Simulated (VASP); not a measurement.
# PtF2: band edges, masses and strain, part 2 of 3

Wanted: where the band edges of PtF2 lie, how heavy the carriers are and how strain moves the gap. The cell is generated by rule, not measured, and may not be a known phase.

VASP 6.6.1, plane waves and PAW; the level of theory is named at each step.

So far: The starting structure; Relaxation of the atoms.

## (3) Bands on a dense mesh

Level of this step: PBEsol; plane waves and PAW (Pt, F); invented cell (VASP).

A dense even mesh and a path are solved together, since either alone can miss a band edge.

INCAR reads:

```
SYSTEM = PtF2
PREC = Accurate
ENCUT = 520
EDIFF = 1E-06
NELM = 100
ISMEAR = 0
SIGMA = 0.02
LREAL = .FALSE.
ALGO = Normal
GGA = PS
NBANDS = 25
LASPH = .TRUE.
LORBIT = 11
LWAVE = .FALSE.
LCHARG = .FALSE.
KPAR = 4
ISIF = 2
```

POSCAR reads:

```
PtF2
1.0
    2.9415618190      0.0000000000      0.0000000000
   -1.4707809090      2.5474672620      0.0000000000
    0.0000000000      0.0000000000      5.3017800000
Pt F
1 2
Direct
    0.0000000000      0.0000000000      0.0000000000
    0.3333333330      0.6666666670      0.2753036815
    0.6666666670      0.3333333330      0.7246963185
```

KPOINTS reads:

```
Automatic mesh
0
Gamma
16 16 8
0 0 0
```

KPOINTS_OPT reads:

```
Line mode
24
Line-mode
Reciprocal
  0.00000000   0.00000000   0.00000000 GAMMA
  0.50000000   0.00000000   0.00000000 M

  0.50000000   0.00000000   0.00000000 M
  0.33333333   0.33333333   0.00000000 K

  0.33333333   0.33333333   0.00000000 K
  0.00000000   0.00000000   0.00000000 GAMMA

  0.00000000   0.00000000   0.00000000 GAMMA
  0.00000000   0.00000000   0.50000000 A

  0.00000000   0.00000000   0.50000000 A
  0.50000000   0.00000000   0.50000000 L

  0.50000000   0.00000000   0.50000000 L
  0.33333333   0.33333333   0.50000000 H

  0.33333333   0.33333333   0.50000000 H
  0.00000000   0.00000000   0.50000000 A

  0.50000000   0.00000000   0.50000000 L
  0.50000000   0.00000000   0.00000000 M

  0.33333333   0.33333333   0.00000000 K
  0.33333333   0.33333333   0.50000000 H
```

Potentials, in the order of the species: Pt and F (PBE family, release 64).

Started as:

```console
> mpirun -np 4 vasp_std
```

The log of the run:

```text
[banner, memory and clock lines left out]
running    4 mpi-ranks, on    1 nodes
 distrk:  each k-point on    1 cores,    4 groups
 distr:  one band on    1 cores,    1 groups

 POSCAR found type information on POSCAR PtF
 POSCAR found :  2 types and       3 ions
 [... a notice as in an earlier step ...]

 LDA part: xc-table for (Slater+PW92), standard interpolation
 POSCAR, INCAR and KPOINTS ok, starting setup
 FFT: planning ... GRIDC
 FFT: planning ... GRID_SOFT
 FFT: planning ... GRID
 WAVECAR not read
 entering main loop
       N       E                     dE             d eps       ncg     rms          rms(c)
DAV:   1     0.135884171173E+03    0.13588E+03   -0.12965E+04 10810   0.917E+02
DAV:   2    -0.830795997068E+01   -0.14419E+03   -0.13867E+03 12885   0.243E+02
DAV:   3    -0.130606526542E+02   -0.47527E+01   -0.47134E+01 12936   0.407E+01
DAV:   4    -0.130899832299E+02   -0.29331E-01   -0.29327E-01 12897   0.349E+00
DAV:   5    -0.130902741108E+02   -0.29088E-03   -0.29088E-03 13247   0.356E-01    0.168E+01
DAV:   6    -0.118446740676E+02    0.12456E+01   -0.85371E+00 11690   0.228E+01    0.154E+01
DAV:   7    -0.113202157715E+02    0.52446E+00   -0.16148E+00 11650   0.120E+01    0.903E+00
DAV:   8    -0.113061102437E+02    0.14106E-01   -0.31486E-01 12263   0.421E+00    0.920E-01
DAV:   9    -0.112968942983E+02    0.92159E-02   -0.16069E-02 11792   0.966E-01    0.411E-01
DAV:  10    -0.112938782792E+02    0.30160E-02   -0.60609E-03 12218   0.614E-01    0.937E-02
DAV:  11    -0.112938317772E+02    0.46502E-04   -0.22237E-04 12993   0.117E-01    0.313E-02
DAV:  12    -0.112938321755E+02   -0.39829E-06   -0.33103E-05 12314   0.445E-02    0.957E-03
DAV:  13    -0.112938328438E+02   -0.66831E-06   -0.25748E-06 12212   0.107E-02
   1 F= -.11293833E+02 E0= -.11293065E+02  d E =-.153524E-02
 Start KPOINTS_OPT (optional k-point list driver)
k-point batch [1-213\216]
       N       E                     dE             ncg
DAV:   1     0.123649855947E+05   -0.14431E+06    10722
DAV:   2    -0.183317956873E+05   -0.30697E+05    12867
DAV:   3    -0.193192441846E+05   -0.98745E+03    12825
DAV:   4    -0.193264486692E+05   -0.72045E+01    13182
DAV:   5    -0.193265428171E+05   -0.94148E-01    13170
DAV:   6    -0.193265446656E+05   -0.18485E-02    13726
DAV:   7    -0.193265447043E+05   -0.38732E-04    12475
DAV:   8    -0.193265447053E+05   -0.99885E-06    10594
k-point batch [214-216\216]
       N       E                     dE             ncg
DAV:   1     0.159625201839E+06   -0.33703E+04      150
DAV:   2     0.159189576290E+06   -0.43563E+03      187
DAV:   3     0.159176178553E+06   -0.13398E+02      170
DAV:   4     0.159176077101E+06   -0.10145E+00      164
DAV:   5     0.159176075691E+06   -0.14102E-02      169
DAV:   6     0.159176075662E+06   -0.29023E-04      164
DAV:   7     0.159176075661E+06   -0.70911E-06      169
```

Run time: 92 s. Hardware: 4 MPI ranks of Intel Xeon Platinum 8259CL at 2.50GHz (Skylake/Cascade Lake), shared host; peak memory 1.6 GiB.

From OUTCAR (step 3):

```text
The static configuration has the point symmetry D_3d.

 Found    213 irreducible k-points:

   k-points           NKPTS =    213   k-points in BZ     NKDIM =    213   number of bands    NBANDS=     25

   NELECT =      24.0000    total number of electrons

 E-fermi :   3.4237

 k-point     1 :       0.0000    0.0000    0.0000
  band No.  band energies     occupation
    ...
      9       0.5808      2.00000
     10       1.1940      2.00000
     11       1.1940      2.00000
     12       3.0910      2.00000
     13       3.0910      2.00000
     14       3.6311      0.00000
     15      10.7563      0.00000
     16      14.0532      0.00000
     17      21.0587      0.00000
     18      22.3863      0.00000
    ...

 k-point     2 :       0.0625    0.0000    0.0000
  band No.  band energies     occupation
    ...
      9       0.6147      2.00000
     10       1.1759      2.00000
     11       1.2576      2.00000
     12       3.0899      2.00000
     13       3.1138      2.00000
     14       3.8035      0.00000
     15      10.9623      0.00000
     16      14.0757      0.00000
     17      21.1160      0.00000
     18      21.7723      0.00000
    ...

  Total        1.4218036      1.4218036     -0.0141684      0.0000000      0.0000000     -0.0000000
  in kB       57.3379146     57.3379146     -0.5713784      0.0000000      0.0000000     -0.0000000
  external PRESSURE =      38.0348169 kB  Pullay stress =       0.0000000 kB

 POSITION                                       TOTAL-FORCE (eV/Angst)
 -----------------------------------------------------------------------------------
      0.00000      0.00000      0.00000         0.000000      0.000000     -0.000000
     -0.00000      1.69831      1.45960        -0.000000     -0.000000     -0.002243
      1.47078      0.84916      3.84218        -0.000000      0.000000      0.002243
 -----------------------------------------------------------------------------------
    total drift:                                0.000000     -0.000000     -0.000000

  FREE ENERGIE OF THE ION-ELECTRON SYSTEM (eV)
  ---------------------------------------------------
  free  energy   TOTEN  =       -11.2938328438 eV

  energy  without entropy=      -11.2922976066  energy(sigma->0) =      -11.29306523

 total charge
# of ion       s       p       d       tot
------------------------------------------
    1        0.409   0.383   8.032   8.824
    2        1.751   4.217   0.000   5.968
    3        1.751   4.217   0.000   5.968
--------------------------------------------------
tot          3.911   8.817   8.032  20.760

[... 5 parts as in an earlier step ...]

[... 7 further parts left out ...]
```

Numbers from this step:

| Property | Result |
| --- | --- |
| SCF cycles | 13 |
| bands | 25 |
| irreducible k-points | 213 |
| free energy (TOTEN) | -11.29 eV |
| Fermi energy | 3.424 eV |
| pressure | 3.803 GPa |

Electronic bands along the path, in eV, zero at the Fermi level; # counts the bands kept:

| point | #6 | #7 | #8 | #9 | #10 | #11 | #12 | #13 |
| --- | --- | --- | --- | --- | --- | --- | --- | --- |
| Γ | -4.01 | -2.84 | -2.23 | -2.23 | -0.33 | -0.33 | 0.21 | 7.33 |
| M | -4.54 | -3.52 | -0.43 | -0.37 | 0.05 | 0.26 | 5.34 | 6.33 |
| K | -5.01 | -1.64 | -1.64 | -1.02 | 0.04 | 0.04 | 6.56 | 9.36 |
| Γ | -4.01 | -2.84 | -2.23 | -2.23 | -0.33 | -0.33 | 0.21 | 7.33 |
| A | -4.09 | -2.61 | -2.23 | -2.23 | -0.28 | -0.28 | 1.05 | 5.90 |
| L | -4.37 | -3.59 | -0.44 | -0.40 | 0.03 | 0.19 | 5.36 | 6.21 |
| H | -5.31 | -1.76 | -1.76 | -1.01 | 0.25 | 0.25 | 6.60 | 9.38 |
| A | -4.09 | -2.61 | -2.23 | -2.23 | -0.28 | -0.28 | 1.05 | 5.90 |
| jump to L | -4.37 | -3.59 | -0.44 | -0.40 | 0.03 | 0.19 | 5.36 | 6.21 |
| M | -4.54 | -3.52 | -0.43 | -0.37 | 0.05 | 0.26 | 5.34 | 6.33 |
| jump to K | -5.01 | -1.64 | -1.64 | -1.02 | 0.04 | 0.04 | 6.56 | 9.36 |
| H | -5.31 | -1.76 | -1.76 | -1.01 | 0.25 | 0.25 | 6.60 | 9.38 |

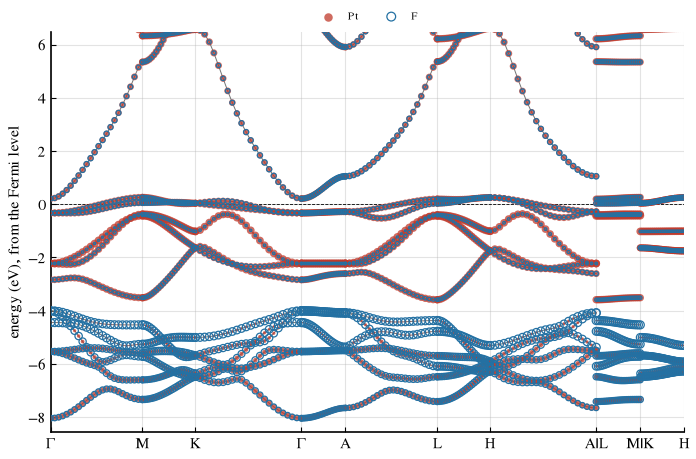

Electronic bands along the path; dots are coloured as in the legend, and their area grows with the weight.

Of the bands kept, 2 cross the Fermi level on this path.

## (4) Bands with spin-orbit coupling

This step: PBEsol, spin-orbit coupling; plane waves and PAW (Pt, F); invented cell (VASP 6.6.1).

Spin-orbit coupling can split and shift the band edges, more so for heavy elements, so the bands are solved again with spinors.

Changes to INCAR since step 3:

```diff
@@ -10,4 +10,9 @@
 GGA = PS
-NBANDS = 25
+LNONCOLLINEAR = .TRUE.
+MAGMOM = 0 0 0 0 0 0 0 0 0
+NBANDS = 36
+GGA_COMPAT = .FALSE.
 LASPH = .TRUE.
+LSORBIT = .TRUE.
+LMAXMIX = 4
 LORBIT = 11
```

POSCAR is that of step 3.

KPOINTS reads:

```
Automatic mesh
0
Gamma
10 10 6
0 0 0
```

Changes to KPOINTS_OPT since step 3:

```diff
@@ -1,3 +1,3 @@
 Line mode
-24
+16
 Line-mode
```

Started as:

```console
> mpirun -np 4 vasp_ncl
```

The log of the run:

```text
[... set-up lines as in an earlier step ...]
 entering main loop
       N       E                     dE             d eps       ncg     rms          rms(c)
DAV:   1     0.163019353100E+03    0.16302E+03   -0.13125E+04  5224   0.129E+03
DAV:   2    -0.589898004199E+01   -0.16892E+03   -0.16012E+03  5856   0.320E+02
DAV:   3    -0.138650163056E+02   -0.79660E+01   -0.78078E+01  6024   0.679E+01
DAV:   4    -0.139282080487E+02   -0.63192E-01   -0.63146E-01  5812   0.651E+00
DAV:   5    -0.139288048219E+02   -0.59677E-03   -0.59676E-03  5636   0.640E-01    0.199E+01
DAV:   6    -0.124053955919E+02    0.15234E+01   -0.61987E+00  5768   0.329E+01    0.168E+01
DAV:   7    -0.119905435295E+02    0.41485E+00   -0.14094E+00  5760   0.177E+01    0.105E+01
DAV:   8    -0.119600972936E+02    0.30446E-01   -0.37340E-01  5800   0.664E+00    0.233E+00
DAV:   9    -0.119530643778E+02    0.70329E-02   -0.21757E-02  5624   0.150E+00    0.619E-01
DAV:  10    -0.119495019109E+02    0.35625E-02   -0.34002E-03  5812   0.679E-01    0.229E-01
DAV:  11    -0.119486030820E+02    0.89883E-03   -0.30217E-03  5892   0.550E-01    0.482E-02
DAV:  12    -0.119486196332E+02   -0.16551E-04   -0.20421E-04  5704   0.124E-01    0.271E-02
DAV:  13    -0.119486171385E+02    0.24947E-05   -0.90125E-06  5988   0.279E-02    0.916E-03
DAV:  14    -0.119486185909E+02   -0.14523E-05   -0.62701E-06  5784   0.235E-02    0.580E-03
DAV:  15    -0.119486181027E+02    0.48813E-06   -0.16060E-06  4544   0.125E-02
   1 F= -.11948618E+02 E0= -.11948237E+02  d E =-.761908E-03  mag=     0.0000     0.0000     0.0000
 Start KPOINTS_OPT (optional k-point list driver)
k-point batch [1-72\144]
       N       E                     dE             ncg
DAV:   1     0.622889319996E+04   -0.28578E+05     5192
DAV:   2    -0.602040792742E+04   -0.12249E+05     5944
DAV:   3    -0.655685551684E+04   -0.53645E+03     5876
DAV:   4    -0.656152826035E+04   -0.46727E+01     5900
DAV:   5    -0.656159022894E+04   -0.61969E-01     5764
DAV:   6    -0.656159159126E+04   -0.13623E-02     5908
DAV:   7    -0.656159162783E+04   -0.36575E-04     5772
DAV:   8    -0.656159162873E+04   -0.89190E-06     4016
k-point batch [73-144\144]
       N       E                     dE             ncg
DAV:   1     0.563474496596E+04   -0.60452E+05     5200
DAV:   2    -0.598474796724E+04   -0.11619E+05     5884
DAV:   3    -0.652803648655E+04   -0.54329E+03     6036
DAV:   4    -0.653318748947E+04   -0.51510E+01     5888
DAV:   5    -0.653325569027E+04   -0.68201E-01     5864
DAV:   6    -0.653325719714E+04   -0.15069E-02     5960
DAV:   7    -0.653325723746E+04   -0.40318E-04     5888
DAV:   8    -0.653325723843E+04   -0.97706E-06     3936
```

Run time: 2.9 min. Hardware: 4 MPI ranks; peak memory 1.7 GiB.

From OUTCAR (step 4):

```text
The static configuration has the point symmetry D_3d.

 Found     72 irreducible k-points:

   k-points           NKPTS =     72   k-points in BZ     NKDIM =     72   number of bands    NBANDS=     36

   NELECT =      24.0000    total number of electrons

 E-fermi :   3.5566

 k-point     1 :       0.0000    0.0000    0.0000
  band No.  band energies     occupation
    ...
     22       1.3695      1.00000
     23       3.0003      1.00000
     24       3.0003      1.00000
     25       3.2710      1.00000
     26       3.2710      1.00000
     27       3.6681      0.00000
     28       3.6681      0.00000
     29      10.6514      0.00000
     30      10.6514      0.00000
     31      14.1248      0.00000
    ...

 k-point     2 :       0.1000    0.0000    0.0000
  band No.  band energies     occupation
    ...
     22       1.4536      1.00000
     23       3.0530      1.00000
     24       3.0530      1.00000
     25       3.2950      1.00000
     26       3.2950      1.00000
     27       4.0691      0.00000
     28       4.0691      0.00000
     29      11.1635      0.00000
     30      11.1635      0.00000
     31      14.1856      0.00000
    ...

  Total        1.1753863      1.1753863      1.2875899      0.0000000     -0.0000000      0.0000000
  in kB       47.4004971     47.4004971     51.9253981      0.0000000     -0.0000000      0.0000000
  external PRESSURE =      48.9087975 kB  Pullay stress =       0.0000000 kB

 POSITION                                       TOTAL-FORCE (eV/Angst)
 -----------------------------------------------------------------------------------
      0.00000      0.00000      0.00000        -0.000000      0.000000      0.000000
     -0.00000      1.69831      1.45960         0.000000      0.000000      0.403049
      1.47078      0.84916      3.84218        -0.000000      0.000000     -0.403049
 -----------------------------------------------------------------------------------
    total drift:                                0.000000     -0.000000     -0.000000

  FREE ENERGIE OF THE ION-ELECTRON SYSTEM (eV)
  ---------------------------------------------------
  free  energy   TOTEN  =       -11.9486181027 eV

  energy  without entropy=      -11.9478561946  energy(sigma->0) =      -11.94823715

 Spin-Orbit-Coupling matrix elements
 Ion:    1  E_soc:     -1.1242086
 Ion:    2  E_soc:      0.0018075
 Ion:    3  E_soc:      0.0018075

 total charge
# of ion       s       p       d       tot
------------------------------------------
    1        0.422   0.397   7.975   8.795
    2        1.751   4.225   0.000   5.976
    3        1.751   4.225   0.000   5.976
--------------------------------------------------
tot          3.924   8.847   7.975  20.746

 magnetization (x)
# of ion       s       p       d       tot
------------------------------------------
    1       -0.000   0.000   0.000  -0.000
    2       -0.000   0.000   0.000  -0.000
    3       -0.000  -0.000   0.000  -0.000
--------------------------------------------------
tot         -0.000  -0.000   0.000  -0.000

 magnetization (y)
# of ion       s       p       d       tot
------------------------------------------
    1        0.000   0.000  -0.000  -0.000
    2        0.000   0.000   0.000   0.000
    3        0.000   0.000   0.000   0.000
--------------------------------------------------
tot          0.000   0.000  -0.000   0.000

 magnetization (z)
# of ion       s       p       d       tot
------------------------------------------
    1        0.000   0.000   0.000   0.000
    2        0.000   0.000   0.000   0.000
    3        0.000   0.000   0.000   0.000
--------------------------------------------------
tot          0.000   0.000   0.000   0.000

[... 7 parts as in an earlier step ...]

[... 5 further parts left out ...]
```

This step gave:

```yaml
scf_cycles: 15
bands: 36
irreducible_k_points: 72
free_energy_toten: -11.95 eV
energy_at_zero_smearing: -11.95 eV
fermi_energy: 3.557 eV
pressure: 4.891 GPa
```

The spin moment in the PAW sphere vanishes on all atoms.

On-site spin-orbit energy by atom:

| atom | on-site spin-orbit energy (eV) |
| --- | --- |
| Pt1 | -1.12 |
| F2 | 0.00 |
| F3 | 0.00 |

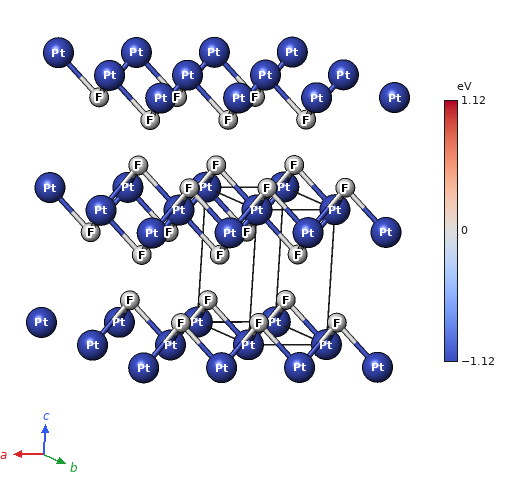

Atoms coloured by on-site spin-orbit energy. Bonds to atoms that aren't drawn are left out. 3×2×2 cells are drawn. Some periodic images of atoms are drawn too.

Electronic bands along the path, in eV, zero at the Fermi level; # counts the bands kept:

| point | #17 | #18 | #19 | #20 | #21 | #22 | #23 | #24 |
| --- | --- | --- | --- | --- | --- | --- | --- | --- |
| Γ | -2.19 | -2.19 | -0.56 | -0.56 | -0.29 | -0.29 | 0.11 | 0.11 |
| M | -0.54 | -0.54 | 0.18 | 0.18 | 0.32 | 0.32 | 5.03 | 5.03 |
| K | -1.22 | -1.22 | 0.01 | 0.01 | 0.06 | 0.06 | 6.37 | 6.37 |
| Γ | -2.19 | -2.19 | -0.56 | -0.56 | -0.29 | -0.29 | 0.11 | 0.11 |
| A | -2.14 | -2.14 | -0.46 | -0.46 | -0.24 | -0.24 | 0.92 | 0.92 |
| L | -0.57 | -0.57 | 0.16 | 0.16 | 0.26 | 0.26 | 5.04 | 5.04 |
| H | -1.25 | -1.25 | 0.20 | 0.20 | 0.27 | 0.27 | 6.41 | 6.41 |
| A | -2.14 | -2.14 | -0.46 | -0.46 | -0.24 | -0.24 | 0.92 | 0.92 |
| jump to L | -0.57 | -0.57 | 0.16 | 0.16 | 0.26 | 0.26 | 5.04 | 5.04 |
| M | -0.54 | -0.54 | 0.18 | 0.18 | 0.32 | 0.32 | 5.03 | 5.03 |
| jump to K | -1.22 | -1.22 | 0.01 | 0.01 | 0.06 | 0.06 | 6.37 | 6.37 |
| H | -1.25 | -1.25 | 0.20 | 0.20 | 0.27 | 0.27 | 6.41 | 6.41 |

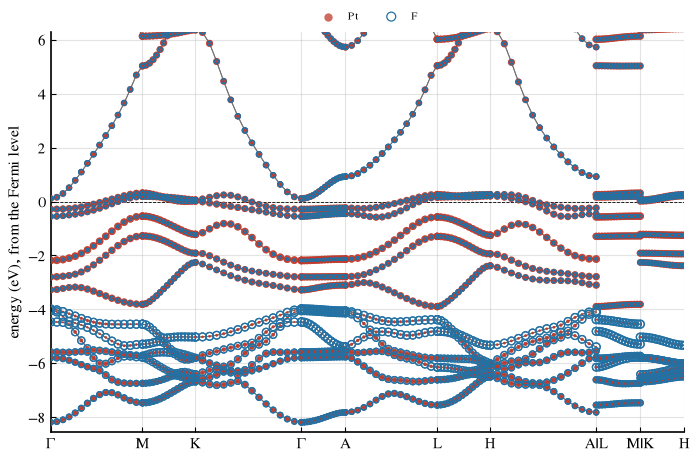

Electronic bands along the path; dots are coloured as in the legend, and their area grows with the weight.

Force by atom:

| atom | x (eV/Å) | y (eV/Å) | z (eV/Å) | size |
| --- | --- | --- | --- | --- |
| Pt1 | 0.000 | 0.000 | 0.000 | 0.000 |
| F2 | 0.000 | 0.000 | 0.403 | 0.403 |
| F3 | 0.000 | 0.000 | -0.403 | 0.403 |

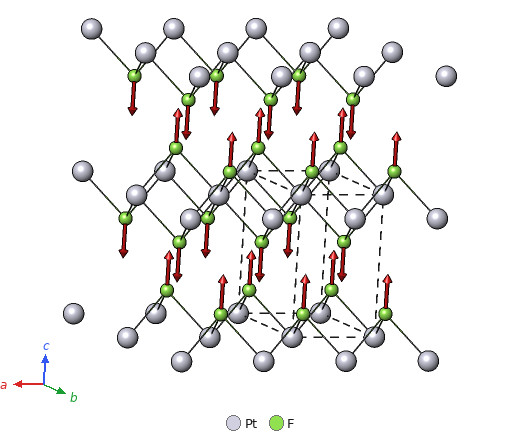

Force as arrows, the longest 0.403 eV/Å. Bonds to atoms that aren't drawn are left out. 3×2×2 cells are drawn. Some periodic images of atoms are drawn too.

[end of part 2 of 3]

[Lines on the potential files, build, host, timing and source positions are cut from VASP's logs without a mark.]

[Logs are printed without paths, hosts, clocks, repeated set-up lines and the standing remarks that a program may print on its own settings, such as how far it seeks lower states.]

[Hosts, paths, dates, database ids (printed as entryN), source tags and the programs' standing remarks are cut or masked in the printed files.]

[In band tables of VASP the shares of atoms and orbitals are scaled to a sum of 1 inside the atoms' spheres.]
